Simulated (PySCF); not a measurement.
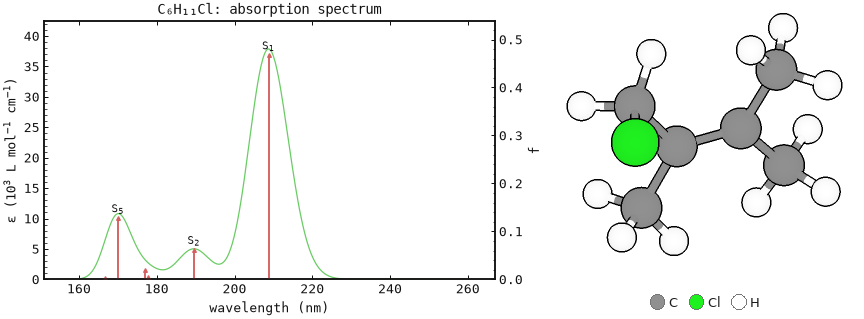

Computed absorption of C₆H₁₁Cl, SMILES CC(C)=C(C)CCl. Vertical TDDFT excitations, CAM-B3LYP/def2-SVPD (IEF-PCM dimethylsulfoxide) with PySCF 2.14.0, at a PBE0-D3(BJ)/def2-SVP geometry (no frequency check). The lowest 6 singlet states are shown; each is broadened by a Gaussian of 1/e half-width 0.20 eV. Sticks give oscillator strengths (right axis).

Question: Which of the computed transitions is the brightest, and what character does the calculation give it?

Answer: S1 at 5.94 eV (209 nm), f = 0.468, mainly HOMO → LUMO (93 %).

Question: List the transitions behind the spectrum.

Answer:
```tsv
state	E (eV)	λ (nm)	f	main character
S1	5.94	209	0.468	HOMO → LUMO (93 %)
S2	6.54	190	0.062	HOMO → LUMO+1 (90 %)
S3	6.98	178	0.005	HOMO−1 → LUMO (88 %)
S4	7.01	177	0.019	HOMO−2 → LUMO (86 %)
S5	7.29	170	0.128	HOMO → LUMO+2 (84 %)
S6	7.43	167	0.004	HOMO → LUMO+3 (79 %)
```

Note: one conformer of a flexible molecule; core orbitals are frozen in the response.

Run time: the TDDFT CAM-B3LYP/def2-SVPD run behind this (18 atoms in its input) took 1.7 min of wall time on one thread of Intel Xeon at 2.5 GHz, with a peak memory of 1.2 GiB. The host was shared with other jobs.
